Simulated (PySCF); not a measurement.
# MP2/STO-3G run of KCl (SMILES [Cl][K])

Aim: the vertical ionisation energy of KCl at MP2/STO-3G, from 2 runs. 

The calculation is run with PySCF 2.14.0.

8 further runs of the same task are left out: 1 that didn't finish, 7 set aside as unsound or not needed.

## 1. Starting point

KCl has 2 atoms, charge 0, and is taken as a singlet. SMILES: `[Cl][K]`. The coordinates come from a PBE0-D4/def2-TZVP relaxation.

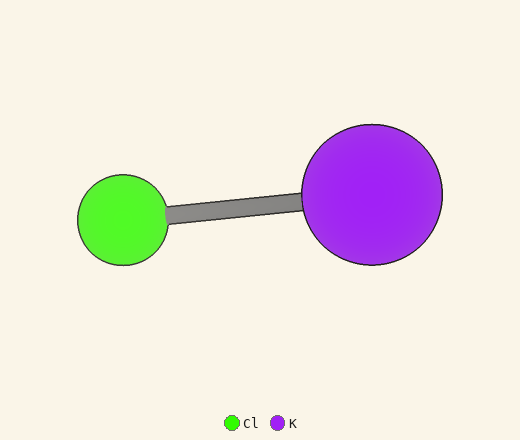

The structure, seen from a chosen angle (chlorine green, potassium purple).

## 2. The energy at MP2/STO-3G

Contents of run.py:

```python
# [Cl][K]
from pyscf import gto, mp

mol = gto.M(
    atom=[
    ('Cl', (1.142550, -0.405560, 0.575750)),
    ('K', (-1.142550, 0.405560, -0.575750)),
],
    verbose=4,
    max_memory=1860,
    basis='sto-3g',
)

mf = mol.RHF()
mf.conv_tol = 1e-10
mf.kernel()
if not mf.converged:
    mf = mf.newton().run(mf.mo_coeff, mf.mo_occ)

pt = mp.MP2(mf, frozen=10).run()
e_tot = pt.e_tot
print('E(%s) = %.9f' % ('MP2', e_tot))
```

The run is started by

```sh
$ OMP_NUM_THREADS=1 python run.py
```

Standard output:

```text
PySCF version 2.14.0

[INPUT] num. atoms = 2
[INPUT] num. electrons = 36
[INPUT] charge = 0
[INPUT] spin (= nelec alpha-beta = 2S) = 0
[INPUT] symmetry False subgroup None
[INPUT] Mole.unit = angstrom
[INPUT] Symbol           X                Y                Z      unit          X                Y                Z       unit  Magmom
[INPUT]  1 Cl     1.142550000000  -0.405560000000   0.575750000000 AA    2.159106583622  -0.766397327079   1.088009816218 Bohr   0.0
[INPUT]  2 K     -1.142550000000   0.405560000000  -0.575750000000 AA   -2.159106583622   0.766397327079  -1.088009816218 Bohr   0.0

nuclear repulsion = 63.6751665838973
number of shells = 12
number of NR pGTOs = 66
number of NR cGTOs = 22
basis = sto-3g
ecp = {}

******** <class 'pyscf.scf.hf.RHF'> ********
method = RHF
initial guess = minao
damping factor = 0
level_shift factor = 0
DIIS = <class 'pyscf.scf.diis.CDIIS'>
diis_start_cycle = 1
diis_space = 8
diis_damp = 0
SCF conv_tol = 1e-10
SCF conv_tol_grad = None
SCF max_cycles = 50
direct_scf = True
direct_scf_tol = 1e-13
Set gradient conv threshold to 1e-05
Initial guess from minao.
init E= -1046.72969518602
  HOMO = -0.51828841816743  LUMO = 0.0271864153076517  gap/eV = 14.84313
cycle= 1 E= -1047.71341482284  delta_E= -0.984  |g|= 0.149  |ddm|= 1.36
  HOMO = -0.157188652437894  LUMO = 0.127869400625836  gap/eV = 7.75682
cycle= 2 E= -1047.73713492342  delta_E= -0.0237  |g|= 0.036  |ddm|= 0.601
  HOMO = -0.209549182623549  LUMO = 0.144840008245669  gap/eV = 9.64342
cycle= 3 E= -1047.73847280068  delta_E= -0.00134  |g|= 0.00668  |ddm|= 0.152
  HOMO = -0.216181567324569  LUMO = 0.144299409601751  gap/eV = 9.80919
cycle= 4 E= -1047.73853684316  delta_E= -6.4e-05  |g|= 0.00221  |ddm|= 0.0311
  HOMO = -0.217202197135304  LUMO = 0.144438214483968  gap/eV = 9.84074
cycle= 5 E= -1047.73854551673  delta_E= -8.67e-06  |g|= 0.00021  |ddm|= 0.015
  HOMO = -0.217304054962001  LUMO = 0.144453011150406  gap/eV = 9.84391
cycle= 6 E= -1047.7385455924  delta_E= -7.57e-08  |g|= 2.46e-05  |ddm|= 0.00141
  HOMO = -0.21732149441862  LUMO = 0.144454557705303  gap/eV = 9.84443
cycle= 7 E= -1047.73854559307  delta_E= -6.72e-10  |g|= 1.98e-06  |ddm|= 0.000119
  HOMO = -0.217322908788164  LUMO = 0.144454762743118  gap/eV = 9.84447
cycle= 8 E= -1047.73854559308  delta_E= -5.68e-12  |g|= 1.59e-07  |ddm|= 9.13e-06
  HOMO = -0.217322993095677  LUMO = 0.144454749676839  gap/eV = 9.84447
Extra cycle  E= -1047.73854559308  delta_E= 1.59e-12  |g|= 3.66e-08  |ddm|= 5.35e-07
converged SCF energy = -1047.73854559308

******** <class 'pyscf.mp.mp2.RMP2'> ********
nocc = 8, nmo = 12
frozen orbitals 10
E(RMP2) = -1047.75594166959  E_corr = -0.0173960765176544
E(SCS-RMP2) = -1047.75592328286  E_corr = -0.0173776897789002
E_corr(same-spin) = -0.00403569466417508
E_corr(oppo-spin) = -0.0133603818534793
E(MP2) = -1047.755941670
```

Wall time 0.74 s (1 thread of Arm Neoverse V1, shared host); peak memory 0.12 GiB.

## 3. The doublet cation at the same level

Contents of input.py:

```python
from pyscf import gto, scf, mp

mol = gto.Mole()
mol.atom = '''
Cl       1.142550      -0.405560       0.575750
K       -1.142550       0.405560      -0.575750
'''
mol.basis = 'sto-3g'
mol.verbose = 4
mol.max_memory = 1860
mol.charge = 1
mol.spin = 1
mol.build()

mf = scf.UHF(mol)
mf.conv_tol = 1e-10
mf.kernel()
if not mf.converged:
    mf = mf.newton().run(mf.mo_coeff, mf.mo_occ)

pt = mp.MP2(mf, frozen=10).run()
e_tot = pt.e_tot
print('E = %.10f Eh' % e_tot)
```

The run is started by

```sh
$ OMP_NUM_THREADS=1 python input.py
```

Standard output:

```text
PySCF version 2.14.0

[INPUT] num. atoms = 2
[INPUT] num. electrons = 35
[INPUT] charge = 1
[INPUT] spin (= nelec alpha-beta = 2S) = 1
[INPUT] symmetry False subgroup None
[INPUT] Mole.unit = angstrom
[INPUT] Symbol           X                Y                Z      unit          X                Y                Z       unit  Magmom
[INPUT]  1 Cl     1.142550000000  -0.405560000000   0.575750000000 AA    2.159106583622  -0.766397327079   1.088009816218 Bohr   0.0
[INPUT]  2 K     -1.142550000000   0.405560000000  -0.575750000000 AA   -2.159106583622   0.766397327079  -1.088009816218 Bohr   0.0

nuclear repulsion = 63.6751665838973
number of shells = 12
number of NR pGTOs = 66
number of NR cGTOs = 22
basis = sto-3g
ecp = {}

[... 19 lines left out ...]
WARN: beta  nocc = 17  HOMO -0.519043169975207 >= LUMO -0.51828841816743
[... 34 lines left out ...]
converged SCF energy = -1047.54502523417  <S^2> = 0.75011252  2S+1 = 2.0001125
[... 1 line left out ...]
******** <class 'pyscf.mp.ump2.UMP2'> ********
nocc = (np.int64(8), np.int64(7)), nmo = (12, 12)
frozen orbitals 10
E(UMP2) = -1047.55718932798  E_corr = -0.0121640938117098
E(SCS-UMP2) = -1047.55700417399  E_corr = -0.0119789398172833
E_corr(same-spin) = -0.00302073779627132
E_corr(oppo-spin) = -0.0091433560154385
E = -1047.5571893280 Eh
```

Run time: 0.74 s. Hardware: 1 thread of Arm Neoverse V1, shared host; peak memory 0.12 GiB.

## 4. Results

At MP2/STO-3G, 10 core orbitals frozen:

```
                                                                  quantity           value
                                                 singlet KCl: total energy  -1047.75594 Eh
                         singlet KCl: dipole moment (Hartree–Fock density)         10.00 D
                          singlet KCl: HOMO energy (Hartree–Fock orbitals)        -5.91 eV
                          singlet KCl: LUMO energy (Hartree–Fock orbitals)         3.93 eV
                        singlet KCl: HOMO–LUMO gap (Hartree–Fock orbitals)         9.84 eV
                 singlet KCl: correlation energy (10 core orbitals frozen)       -17.4 mEh
                                              doublet cation: total energy  -1047.55719 Eh
doublet cation: HOMO energy (Hartree–Fock orbitals) (highest over α and β)       -16.78 eV
 doublet cation: LUMO energy (Hartree–Fock orbitals) (lowest over α and β)        -4.87 eV
              doublet cation: correlation energy (10 core orbitals frozen)       -12.2 mEh
                         doublet cation: ⟨S²⟩ of the reference determinant           0.750
                        vertical ionisation energy (to the doublet cation)        5.408 eV
```

**Reading.** The vertical ionisation energy comes to 5.41 eV (522 kJ/mol). In a minimal basis such a difference can be off by several eV, whatever the method.
